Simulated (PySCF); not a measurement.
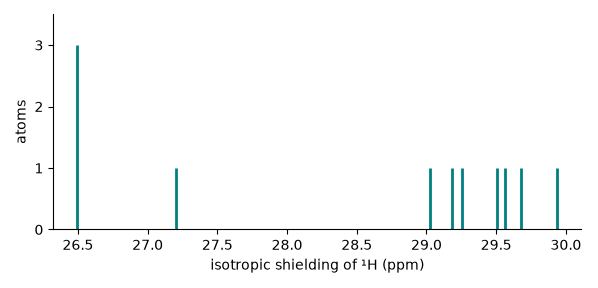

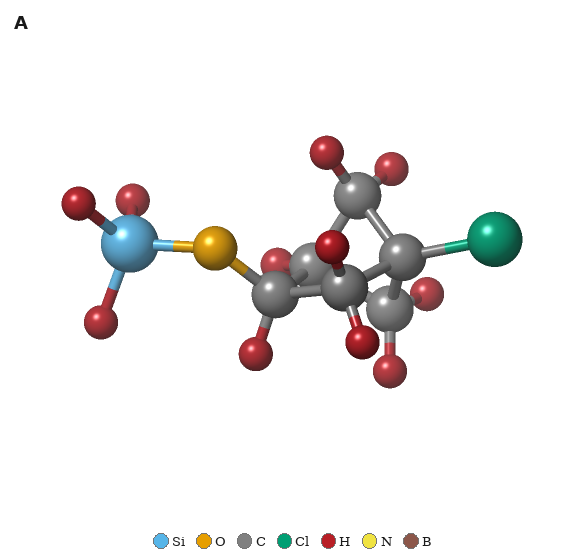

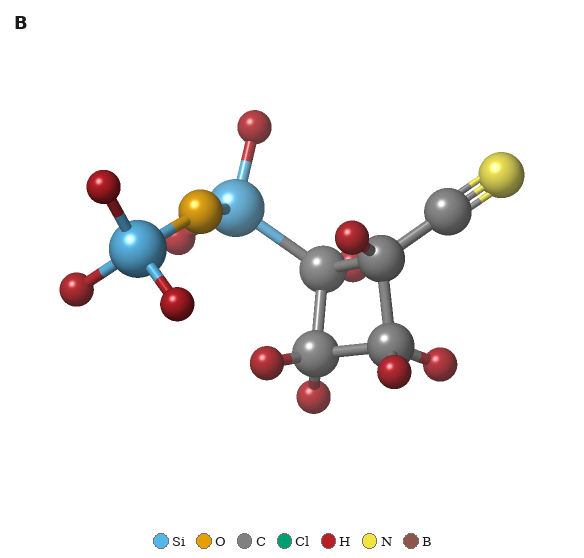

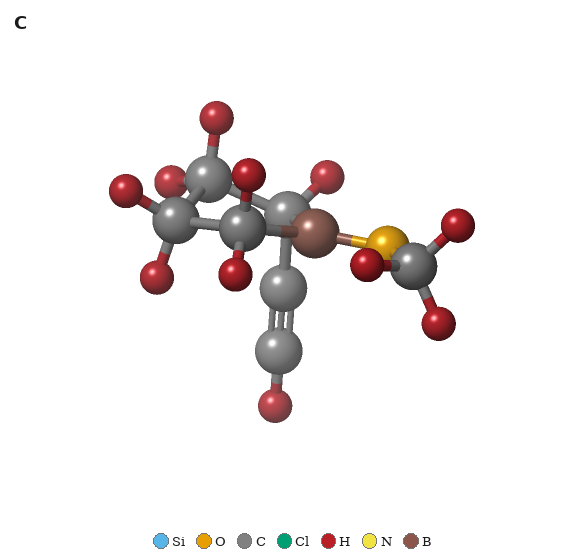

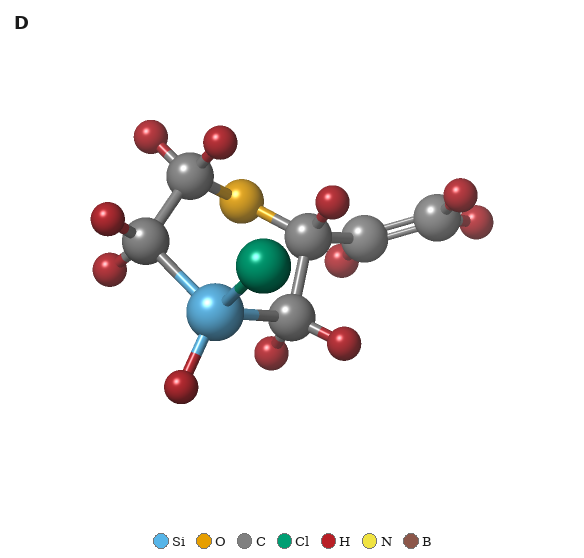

The sticks are computed shieldings of one of the molecules, for one fixed geometry (PBE0-D3(BJ)/def2-SVP) with near-equal lines merged to their mean. Low shielding means a high chemical shift. Method: GIAO PBE0/pcSseg-1 NMR shielding, non-relativistic, gas phase (PySCF 2.14.0).

### Which molecule gives this pattern?

A, `[SiH3]O[C@@H]1C[C@]2(Cl)C[C@H]1C2`. Its 11 H atoms give lines at 26.49 (3 atoms), 27.21, 29.02, 29.18, 29.25, 29.50, 29.57, 29.68, 29.94 ppm.

Timing: 4 timed runs behind this (PBE0/pcSseg-1 NMR shielding; inputs of 20 atoms) took 72 s to 1.9 min of wall time each, on one thread of Arm Neoverse N1. The hosts were shared with other jobs, which can slow a run.
